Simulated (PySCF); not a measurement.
# C₃H₃FO: a tour of settings, part 2 of 2

PySCF 2.14.0. Atoms count from 0. Earlier steps stand in the parts before.

## 6. J couplings: PBE0/6-311G** in chloroform

What the job is given:

```
{"job": {"kind": "j", "xc": "PBE0", "basis": "6-311G**", "solvent": "chloroform"}, "charge": 0, "multiplicity": 1}
C     -1.194627    -0.135203     0.356318
C     -0.021237     0.432907     0.105251
F      0.181346     1.744025     0.346208
C      1.160588    -0.256635    -0.442553
O      1.194749    -1.423367    -0.726042
H     -2.024315     0.419777     0.756846
H     -1.319073    -1.183069     0.151694
H      2.031625     0.410978    -0.572288
```

With the program's defaults for keys left out, this is: PBE0/6-311G** indirect spin-spin coupling, non-relativistic, IEF-PCM chloroform.

Standard output:

```text
coarse grid: 7296 points
cycle   1  E = -290.7721292508  dE =  7.741e-01  |g| = 8.465e-01  |ddm| = 2.333e+00
cycle   2  E = -290.3820568976  dE =  3.901e-01  |g| = 1.664e+00  |ddm| = 2.148e+00
cycle   3  E = -290.9006890735  dE = -5.186e-01  |g| = 1.323e-01  |ddm| = 1.609e+00
cycle   4  E = -290.9032271388  dE = -2.538e-03  |g| = 7.185e-02  |ddm| = 1.356e-01
cycle   5  E = -290.9040173848  dE = -7.902e-04  |g| = 1.601e-02  |ddm| = 5.398e-02
cycle   6  E = -290.9040740611  dE = -5.668e-05  |g| = 4.474e-03  |ddm| = 1.314e-02
cycle   7  E = -290.9040775199  dE = -3.459e-06  |g| = 1.720e-03  |ddm| = 3.776e-03
final grid: 72552 points
cycle   8  E = -290.9118912493  dE = -1.829e-05  |g| = 1.076e-02  |ddm| = 1.742e-02
cycle   9  E = -290.9118323793  dE =  5.887e-05  |g| = 2.089e-02  |ddm| = 2.146e-02
cycle  10  E = -290.9119122033  dE = -7.982e-05  |g| = 8.886e-04  |ddm| = 1.515e-02
cycle  11  E = -290.9119123564  dE = -1.531e-07  |g| = 2.483e-04  |ddm| = 7.705e-04
cycle  12  E = -290.9119123679  dE = -1.146e-08  |g| = 1.128e-04  |ddm| = 2.123e-04
cycle  13  E = -290.9119123697  dE = -1.863e-09  |g| = 1.337e-05  |ddm| = 7.492e-05
cycle  14  E = -290.9119123698  dE = -2.717e-11  |g| = 7.535e-06  |ddm| = 1.506e-05
converged SCF energy = -290.9119123698

Indirect spin-spin couplings (Hz)
  i      j    bonds     total        FC       PSO       DSO        SD
  0 C    1 C    1     94.316    97.652    -8.414     0.238     4.840
  0 C    2 F    2     14.343    23.180   -23.937    -0.301    15.401
  0 C    3 C    2      5.956     5.374     0.978    -0.030    -0.366
  0 C    4 O    3     -6.501    -0.835    -1.577     0.016    -4.105
  0 C    5 H    1    153.177   152.006     0.103     0.651     0.417
  0 C    6 H    1    153.832   152.695     0.093     0.671     0.372
  0 C    7 H    3      2.573     2.603     0.713    -0.556    -0.187
  1 C    2 F    1   -325.604  -316.299    -8.584     0.877    -1.599
  1 C    3 C    1     68.935    69.992    -2.372     0.324     0.991
  1 C    4 O    2     -0.002    -1.367    -0.012     0.023     1.354
  1 C    5 H    2     -8.516    -6.870    -1.225    -0.366    -0.056
  1 C    6 H    2      5.229     7.142    -1.532    -0.260    -0.121
  1 C    7 H    2     15.142    15.339    -0.196    -0.050     0.049
  2 F    3 C    2     44.948    44.754    -1.868     0.009     2.053
  2 F    4 O    3      6.203     4.603    -2.915     0.255     4.260
  2 F    5 H    3      6.392    11.923    -4.338    -0.404    -0.789
  2 F    6 H    3     31.686    36.792    -3.489    -2.371     0.754
  2 F    7 H    3     -0.588    -0.745     0.367     0.293    -0.502
  3 C    4 O    1     29.736    12.681    19.537    -0.063    -2.419
  3 C    5 H    3      6.843     6.800     0.516    -0.476     0.003
  3 C    6 H    3      2.858     2.904    -0.024    -0.016    -0.007
  3 C    7 H    1    164.070   163.407    -0.936     1.094     0.504
  4 O    5 H    4     -0.254     0.323    -0.719     0.228    -0.086
  4 O    6 H    4     -0.219     0.186    -0.182    -0.103    -0.119
  4 O    7 H    2     -3.617    -6.015     2.865     0.405    -0.872
  5 H    6 H    2     -6.226    -6.219     3.278    -3.584     0.300
  5 H    7 H    4      2.210     2.491     1.646    -1.967     0.040
```

Run time: 18 s. Hardware: 1 thread of Arm Neoverse N1, shared host; peak memory 0.49 GiB.

The basis is not made for couplings: without tight functions at the nuclei these values are rough.

A choice of the couplings up to four bonds, sorted by the number of bonds; isotopes 13C, 19F, 1H, 17O:

| pair | bonds | J (Hz) | Fermi contact (Hz) | dihedral (°) |
| --- | --- | --- | --- | --- |
| C1–F2 | 1 | -325.6 | -316.3 | – |
| C3–H7 | 1 | 164.1 | 163.4 | – |
| C0–H6 | 1 | 153.8 | 152.7 | – |
| C0–H5 | 1 | 153.2 | 152.0 | – |
| C0–C1 | 1 | 94.3 | 97.7 | – |
| C1–C3 | 1 | 68.9 | 70.0 | – |
| C3–O4 | 1 | 29.7 | 12.7 | – |
| F2–C3 | 2 | 44.9 | 44.8 | – |
| C1–H7 | 2 | 15.1 | 15.3 | – |
| C0–F2 | 2 | 14.3 | 23.2 | – |
| C1–H5 | 2 | -8.5 | -6.9 | – |
| H5–H6 | 2 | -6.2 | -6.2 | – |
| C0–C3 | 2 | 6.0 | 5.4 | – |
| C1–H6 | 2 | 5.2 | 7.1 | – |
| O4–H7 | 2 | -3.6 | -6.0 | – |
| F2–H6 | 3 | 31.7 | 36.8 | -180 |
| C3–H5 | 3 | 6.8 | 6.8 | -180 |
| C0–O4 | 3 | -6.5 | -0.8 | 0 |
| F2–H5 | 3 | 6.4 | 11.9 | 0 |
| F2–O4 | 3 | 6.2 | 4.6 | 180 |
| C3–H6 | 3 | 2.9 | 2.9 | 0 |
| C0–H7 | 3 | 2.6 | 2.6 | 180 |
| H5–H7 | 4 | 2.2 | 2.5 | – |

Quadrupole couplings from the field gradients of the same density:

| atom | isotope | eQq/h (MHz) | η |
| --- | --- | --- | --- |
| O4 | 17O | 11.8 | 0.49 |

Shifts (PBE0/pcSseg-1, scaled to CDCl3) and these couplings together give the proton spectrum at 600 MHz below.

1H NMR δ 9.19 (d, J = 2.2 Hz, 1H), 5.74 (dd, J = 31.7, 6.2 Hz, 1H), 5.22 (ddd, J = 6.4, 6.2, 2.2 Hz, 1H).

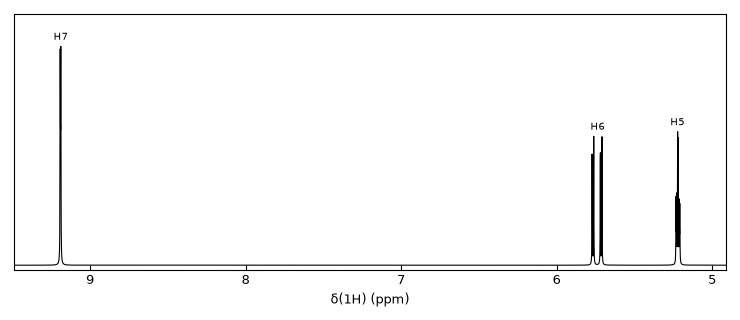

Simulated proton spectrum at 600 MHz, by exact diagonalisation of each spin system; lines 1.2 Hz wide, exchangeable protons uncoupled.

## 7. Run by run: electronic excitations

Excitations and ground-state properties, with basis size and wall time:

| run | lowest singlet (eV) | brightest (eV) | f | gap (eV) | α (Å³) | μ (D) | functions | time |
| --- | --- | --- | --- | --- | --- | --- | --- | --- |
| PBE0/def2-SVPD | 3.64 | 5.47 | 0.205 | 5.75 | 6.09 | 1.57 | 130 | 16 s |
| B3LYP/def2-SVPD | 3.63 | 5.72 | 0.276 | 5.27 | 6.16 | 1.59 | 130 | 12 s |
| wB97X-D/def2-SVP | 3.81 | 6.21 | 0.339 | 9.62 | 4.95 | 1.38 | 85 | 9.1 s |

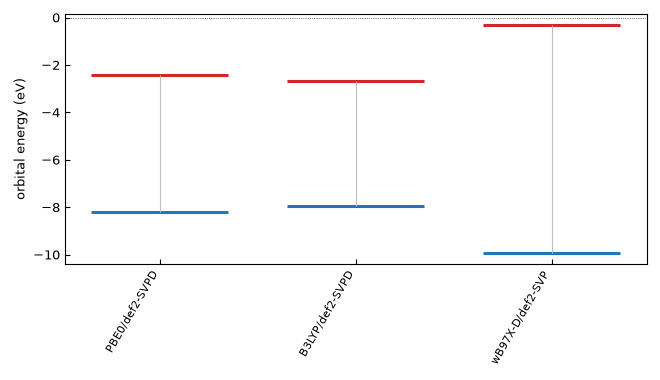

HOMO (blue) and LUMO (red) run by run.

## 8. Outcome

This closing draws on all 2 parts.

```
                                                                  quantity                        value
                                    13C shifts against TMS (PBE0/pcSseg-1)      191.6, 169.7, 108.2 ppm
                                     1H shifts against TMS (PBE0/pcSseg-1)         9.64, 5.97, 5.43 ppm
                                  19F shifts against CFCl3 (PBE0/pcSseg-1)                   -122.2 ppm
                                    17O shifts against H2O (PBE0/pcSseg-1)                    691.2 ppm
potential on the surface of density 0.002 e/bohr³, 1st and 99th percentile           -1.36 V and 1.26 V
                                           lowest singlet (PBE0/def2-SVPD)  3.64 eV (340 nm), f = 0.000
                                  brightest single state of those computed  state 2, 5.47 eV, f = 0.205
                                                            lowest triplet                      3.07 eV
                             largest coupling of the table (PBE0/6-311G**)     1J(C,F) C1–F2, -325.6 Hz
                                               range of the lowest singlet              3.63 to 3.81 eV
```

Single values in the summary come from the first sound run of each kind (PBE0/pcSseg-1; PBE0/def2-SVPD; PBE0/6-311G**), which need not be the best level. C3 (aldehyde carbonyl carbon) lies farthest downfield among carbon, at 191.6 ppm; low-lying n→π* states of the double bond to the heteroatom give a large paramagnetic term (-252 ppm). H7 (hydrogen on an aldehyde carbonyl carbon) lies farthest downfield among hydrogen, at 9.64 ppm; the C=O anisotropy and electron withdrawal place aldehyde protons far downfield. At PBE0/pcSseg-1: Shielding is most anisotropic at O4 (span 1398 ppm, paramagnetic term -755 ppm). At PBE0/pcSseg-1, counted by nearest atom on the grid, the HOMO lies on O4 66 %; H7 15 %, the LUMO on C3 27 %; O4 23 %. The first singlet state (HOMO→LUMO 0.98) lies at 3.64 eV and is dark; of the 6 states computed, the strongest absorption comes from state 2 at 5.47 eV. The lowest triplet lies 0.58 eV below the lowest singlet (triplets in Tamm-Dancoff, singlets in full TDDFT). Of the pairs tabulated at PBE0/6-311G**, C1–F2 couples most strongly (-325.6 Hz; Fermi contact -316.3 Hz). The lowest singlet runs from 3.63 eV (B3LYP/def2-SVPD) to 3.81 eV (wB97X-D/def2-SVP), while the orbital gap spans 5.27 to 9.62 eV. Some runs use the Tamm-Dancoff approximation and others full TDDFT, which shifts states apart from functional and basis. The lowest state need not be the same one in every run. The runs solved for a few states only, so the brightest column depends on that window. Couplings from bases without tight functions are rough.
